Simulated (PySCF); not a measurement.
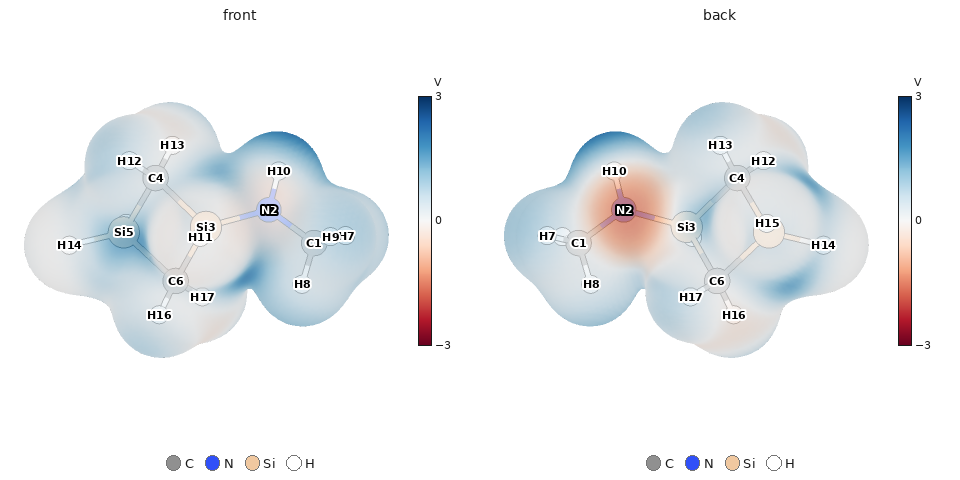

Figure. C$_{3}$H$_{11}$NSi$_{2}$. The electrostatic potential painted on the density surface at 0.004 e/bohr³, seen from the front and from behind; the colour scale runs from red (negative) to blue (positive).

Geometry: GFN2-xTB.

Level of theory: PBE0/pcSseg-1, SCF density, gas phase, non-relativistic in PySCF.

The calculation's input:

```
{"job": {"kind": "nmr", "xc": "PBE0", "basis": "pcSseg-1"}, "charge": 0, "multiplicity": 1}
C      2.680658    -0.262139    -0.232915
N      1.475652     0.522022    -0.347820
Si     0.118713     0.255441     0.674972
C     -1.351064     1.330485     0.097850
Si    -2.368231    -0.219320    -0.372321
C     -0.875263    -1.297874     0.157843
H      3.224473    -0.259614    -1.179450
H      2.406034    -1.285949     0.008905
H      3.351220     0.105110     0.552643
H      1.674690     1.472249    -0.622261
H      0.398639     0.318308     2.121402
H     -1.792232     1.936675     0.882823
H     -1.138290     1.998670    -0.731389
H     -3.558878    -0.414028     0.459858
H     -2.733861    -0.317725    -1.787186
H     -1.088171    -1.999894     0.959243
H     -0.431088    -1.870386    -0.652108
```

Run with:

```sh
OMP_NUM_THREADS=1 python probes_run.py task.json out
```

> Where is the surface potential most negative and most positive?

The most negative region (about −1.5 V) lies over N2, the most positive (about +2.0 V) over Si3 and H10. N2 is a likely acceptor of a hydrogen bond.

> How polar is the molecule by this calculation?

Its dipole moment is 1.43 D.

Run time: the PBE0/pcSseg-1 NMR shielding run behind this (17 atoms in its input) took 38 s (wall time) on one thread of Intel Xeon Platinum 8488C, with a peak memory of 0.78 GiB. The host was shared with other jobs, which can slow a run.
